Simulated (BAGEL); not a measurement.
# One shape, several levels: doublet BAsH5F+

Wanted: a comparison of 5 runs (UHF/3-21G, ROHF/6-31G*, UHF/6-31G*, ROHF/def2-SVP, UHF/def2-SVP) of doublet BAsH5F+. 

Program for the calculation: BAGEL 1.2.2.

16 further runs of the same task are left out: 16 set aside as unsound or not needed.

## Step 1: The structure to begin with

BAsH5F+ has 8 atoms, charge +1, and is taken as a doublet. SMILES of the parent species: `F[BH2-][AsH3+]`. The shape comes from GFN2-xTB, which is rough for such elements, and wasn't checked as a minimum. That shape belongs to the parent species and isn't relaxed for this state.

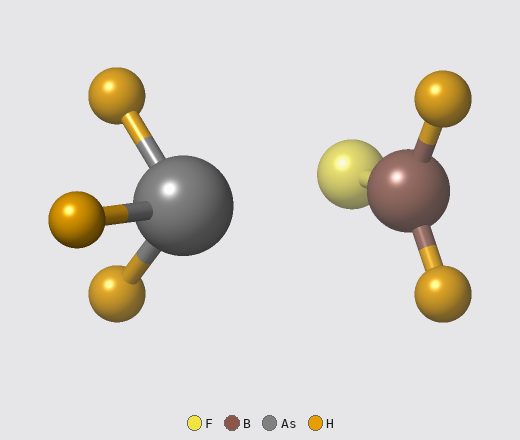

Viewed from a chosen angle; fluorine yellow, boron brown, arsenic grey, hydrogen amber.

## Step 2: A single-point energy at UHF/3-21G (density fitting with qzvpp-jkfit) (run 1)

Contents of input.json:

```json
{ "bagel": [

{
  "title": "molecule",
  "basis": "3-21g",
  "df_basis": "qzvpp-jkfit",
  "angstrom": true,
  "geometry": [
    { "atom": "F", "xyz": [      -1.790160,       0.365380,      -0.127030 ] },
    { "atom": "B", "xyz": [      -0.949040,       0.369490,      -1.154890 ] },
    { "atom": "As", "xyz": [       0.927300,      -0.263750,       0.525450 ] },
    { "atom": "H", "xyz": [      -0.525090,       1.412750,      -1.490370 ] },
    { "atom": "H", "xyz": [      -0.911630,      -0.601610,      -1.815410 ] },
    { "atom": "H", "xyz": [       0.684000,       0.688510,       1.644570 ] },
    { "atom": "H", "xyz": [       2.274660,      -0.615490,       1.104380 ] },
    { "atom": "H", "xyz": [       0.289970,      -1.355280,       1.313290 ] }
  ]
},

{
  "title": "uhf",
  "charge": 1,
  "nopen": 1
},

{
  "title": "print",
  "file": "orbitals.molden",
  "orbitals": true
}

]}
```

Run with:

```console
$ BAGEL_NUM_THREADS=1 BAGEL input.json > input.out
```

The log of the run:

```text
* using 1 threads per process

  ===============================================================
  ===============================================================

  *** Geometry ***

  { "atom" : "F", "xyz" : [     -3.382912,      0.690468,     -0.240052 ] },
  { "atom" : "B", "xyz" : [     -1.793426,      0.698235,     -2.182426 ] },
  { "atom" : "As", "xyz" : [      1.752343,     -0.498415,      0.992957 ] },
  { "atom" : "H", "xyz" : [     -0.992276,      2.669711,     -2.816391 ] },
  { "atom" : "H", "xyz" : [     -1.722731,     -1.136878,     -3.430628 ] },
  { "atom" : "H", "xyz" : [      1.292573,      1.301095,      3.107787 ] },
  { "atom" : "H", "xyz" : [      4.298484,     -1.163108,      2.086976 ] },
  { "atom" : "H", "xyz" : [      0.547964,     -2.561108,      2.481758 ] },

  Number of auxiliary basis functions:      508

  Since a DF basis is specified, we compute 2- and 3-index integrals:
    o Being stored without compression. Storage requirement is 0.010 GB

  Number of basis functions:       50
  Number of electrons      :       52

    * METHOD: MOLECULE                             0.20

  *** Open-shell HF ***

  === Nuclear Repulsion ===
   170.3642577555

      * DIIS with orbital gradients will be used.

  === UHF iteration (3-21g) ===
      0      -2349.25566156          0.04279197           0.11
      1      -2349.36443683          0.02654323           0.10
      2      -2349.38402897          0.01625834           0.10
      3      -2349.39426304          0.00097566           0.10
      4      -2349.39450128          0.00026689           0.10
      5      -2349.39453624          0.00010789           0.10
      6      -2349.39455480          0.00004729           0.10
      7      -2349.39456105          0.00002905           0.10
      8      -2349.39456481          0.00000831           0.10
      9      -2349.39456490          0.00000423           0.10
     10      -2349.39456491          0.00000153           0.10
     11      -2349.39456491          0.00000062           0.10
     12      -2349.39456491          0.00000027           0.10
     13      -2349.39456491          0.00000016           0.10
     14      -2349.39456491          0.00000009           0.10
     15      -2349.39456491          0.00000006           0.10
     16      -2349.39456491          0.00000003           0.10
     17      -2349.39456491          0.00000001           0.10
     18      -2349.39456491          0.00000000           0.10
    * SCF iteration converged.

    * S^2 (UHF) is 0.7545

    * Permanent dipole moment:
           (   -1.458500,     0.317296,    -0.222533) a.u.

    * METHOD: UHF                                  2.09

    * METHOD: PRINT                                0.00

  ===============================================================
```

It took 2.5 s on 1 thread of Arm Neoverse V2, shared host.

## Step 3: A single-point energy at ROHF/6-31G(d) (density fitting with qzvpp-jkfit, spherical functions) (run 2)

Contents of input.json:

```json
{ "bagel" : [

{
  "title" : "molecule",
  "basis" : "6-31gs.json",
  "df_basis" : "qzvpp-jkfit",
  "angstrom" : true,
  "geometry" : [
    { "atom" : "F", "xyz" : [   -1.790160,    0.365380,   -0.127030 ] },
    { "atom" : "B", "xyz" : [   -0.949040,    0.369490,   -1.154890 ] },
    { "atom" : "As", "xyz" : [    0.927300,   -0.263750,    0.525450 ] },
    { "atom" : "H", "xyz" : [   -0.525090,    1.412750,   -1.490370 ] },
    { "atom" : "H", "xyz" : [   -0.911630,   -0.601610,   -1.815410 ] },
    { "atom" : "H", "xyz" : [    0.684000,    0.688510,    1.644570 ] },
    { "atom" : "H", "xyz" : [    2.274660,   -0.615490,    1.104380 ] },
    { "atom" : "H", "xyz" : [    0.289970,   -1.355280,    1.313290 ] }
  ]
},
{
  "title" : "rohf",
  "charge" : 1,
  "nopen" : 1
},
{
  "title" : "print",
  "file" : "orbitals.molden",
  "orbitals" : true
}

]}
```

The basis set 6-31G* is read from a file made from the Basis Set Exchange's data (not shown).

Run with:

```console
$ BAGEL_NUM_THREADS=1 BAGEL input.json > input.out
```

The log of the run:

```text
* using 1 threads per process

  ===============================================================
  ===============================================================

  *** Geometry ***

  { "atom" : "F", "xyz" : [     -3.382912,      0.690468,     -0.240052 ] },
  { "atom" : "B", "xyz" : [     -1.793426,      0.698235,     -2.182426 ] },
  { "atom" : "As", "xyz" : [      1.752343,     -0.498415,      0.992957 ] },
  { "atom" : "H", "xyz" : [     -0.992276,      2.669711,     -2.816391 ] },
  { "atom" : "H", "xyz" : [     -1.722731,     -1.136878,     -3.430628 ] },
  { "atom" : "H", "xyz" : [      1.292573,      1.301095,      3.107787 ] },
  { "atom" : "H", "xyz" : [      4.298484,     -1.163108,      2.086976 ] },
  { "atom" : "H", "xyz" : [      0.547964,     -2.561108,      2.481758 ] },

  Number of auxiliary basis functions:      508

  Since a DF basis is specified, we compute 2- and 3-index integrals:
    o Being stored without compression. Storage requirement is 0.020 GB

  Number of basis functions:       70
  Number of electrons      :       52

    * METHOD: MOLECULE                             0.27

  *** Open-shell HF ***

  === Nuclear Repulsion ===
   170.3642577555

      * DIIS with orbital gradients will be used.

  === ROHF iteration (6-31gs.json) ===
      0      -2360.42110895          0.03491353           0.15
      1      -2360.52257795          0.02295857           0.15
      2      -2360.54909039          0.01430382           0.15
      3      -2360.56585461          0.00119709           0.15
      4      -2360.56624171          0.00029460           0.15
      5      -2360.56633621          0.00009167           0.15
      6      -2360.56635818          0.00001786           0.15
      7      -2360.56636653          0.00000611           0.15
      8      -2360.56636762          0.00000215           0.15
      9      -2360.56636779          0.00000115           0.15
     10      -2360.56636779          0.00000063           0.15
     11      -2360.56636779          0.00000026           0.15
     12      -2360.56636780          0.00000012           0.15
     13      -2360.56636780          0.00000005           0.15
     14      -2360.56636781          0.00000002           0.15
     15      -2360.56636781          0.00000001           0.15
    * SCF iteration converged.

    * S^2 (ROHF) is 0.7500

    * Permanent dipole moment:
           (   -1.426972,     0.327448,    -0.322213) a.u.

    * METHOD: ROHF                                 2.64

    * METHOD: PRINT                                0.01

  ===============================================================
```

Run time: 3.3 s. Hardware: 1 thread of Arm Neoverse V2, shared host; peak memory 0.11 GiB.

Runs 3 to 4 aren't shown in full; the table further down has their settings and results.

## Step 4: The energy at UHF/def2-SVP (density fitting with qzvpp-jkfit) (run 5)

Contents of input.json:

```json
{ "bagel": [

{
  "title": "molecule",
  "basis": "svp",
  "df_basis": "qzvpp-jkfit",
  "angstrom": true,
  "geometry": [
    { "atom": "F", "xyz": [      -1.790160,       0.365380,      -0.127030 ] },
    { "atom": "B", "xyz": [      -0.949040,       0.369490,      -1.154890 ] },
    { "atom": "As", "xyz": [       0.927300,      -0.263750,       0.525450 ] },
    { "atom": "H", "xyz": [      -0.525090,       1.412750,      -1.490370 ] },
    { "atom": "H", "xyz": [      -0.911630,      -0.601610,      -1.815410 ] },
    { "atom": "H", "xyz": [       0.684000,       0.688510,       1.644570 ] },
    { "atom": "H", "xyz": [       2.274660,      -0.615490,       1.104380 ] },
    { "atom": "H", "xyz": [       0.289970,      -1.355280,       1.313290 ] }
  ]
},

{ "title": "uhf", "charge": 1, "nopen": 1 },

{ "title": "print", "file": "orbitals.molden", "orbitals": true }

]}
```

Run with:

```console
$ BAGEL_NUM_THREADS=1 BAGEL input.json > input.out
```

The log of the run:

```text
* using 1 threads per process

  ===============================================================
  ===============================================================

  *** Geometry ***

  { "atom" : "F", "xyz" : [     -3.382912,      0.690468,     -0.240052 ] },
  { "atom" : "B", "xyz" : [     -1.793426,      0.698235,     -2.182426 ] },
  { "atom" : "As", "xyz" : [      1.752343,     -0.498415,      0.992957 ] },
  { "atom" : "H", "xyz" : [     -0.992276,      2.669711,     -2.816391 ] },
  { "atom" : "H", "xyz" : [     -1.722731,     -1.136878,     -3.430628 ] },
  { "atom" : "H", "xyz" : [      1.292573,      1.301095,      3.107787 ] },
  { "atom" : "H", "xyz" : [      4.298484,     -1.163108,      2.086976 ] },
  { "atom" : "H", "xyz" : [      0.547964,     -2.561108,      2.481758 ] },

  Number of auxiliary basis functions:      508

  Since a DF basis is specified, we compute 2- and 3-index integrals:
    o Being stored without compression. Storage requirement is 0.029 GB

  Number of basis functions:       85
  Number of electrons      :       52

    * METHOD: MOLECULE                             0.26

  *** Open-shell HF ***

  === Nuclear Repulsion ===
   170.3642577555

      * DIIS with orbital gradients will be used.

  === UHF iteration (svp) ===
      0      -2360.32108472          0.03067473           0.19
      1      -2360.44504690          0.01994775           0.19
      2      -2360.47564575          0.01231655           0.19
      3      -2360.49454620          0.00103396           0.19
      4      -2360.49499389          0.00025827           0.19
      5      -2360.49502736          0.00012068           0.19
      6      -2360.49504032          0.00006018           0.19
      7      -2360.49504774          0.00003645           0.19
      8      -2360.49505225          0.00002096           0.19
      9      -2360.49505413          0.00000758           0.19
     10      -2360.49505427          0.00000321           0.18
     11      -2360.49505430          0.00000142           0.19
     12      -2360.49505430          0.00000054           0.19
     13      -2360.49505431          0.00000033           0.20
     14      -2360.49505431          0.00000021           0.19
     15      -2360.49505431          0.00000010           0.20
     16      -2360.49505431          0.00000004           0.20
     17      -2360.49505431          0.00000003           0.19
     18      -2360.49505431          0.00000002           0.19
     19      -2360.49505431          0.00000001           0.20
    * SCF iteration converged.

    * S^2 (UHF) is 0.7557

    * Permanent dipole moment:
           (   -1.431403,     0.324729,    -0.300213) a.u.

    * METHOD: UHF                                  4.07

    * METHOD: PRINT                                0.01

  ===============================================================
```

Wall time 4.5 s (1 thread of Arm Neoverse V2, shared host); peak memory 0.13 GiB.

## Step 5: Overview of the runs

| run | level | energy (Eh) | ⟨S²⟩ | wall time |
| --- | --- | --- | --- | --- |
| 1 | UHF/3-21G (density fitting with qzvpp-jkfit) | -2349.394565 | 0.754 | 2.5 s |
| 2 | ROHF/6-31G* (density fitting with qzvpp-jkfit, spherical functions) | -2360.566368 | 0.750 | 3.3 s |
| 3 | UHF/6-31G* (density fitting with qzvpp-jkfit, spherical functions) | -2360.568489 | 0.755 | 3.6 s |
| 4 | ROHF/def2-SVP (density fitting with qzvpp-jkfit) | -2360.492730 | 0.750 | 4.2 s |
| 5 | UHF/def2-SVP (density fitting with qzvpp-jkfit) | -2360.495054 | 0.756 | 4.5 s |

## Step 6: Results

| quantity | value |
| --- | --- |
| run 5: total energy | -2360.49505 Eh |
| run 5: ⟨S²⟩ | 0.756 |

In words: Over the runs the total energy spans 304.058 eV. All runs together took 18 s, the longest 4.5 s.
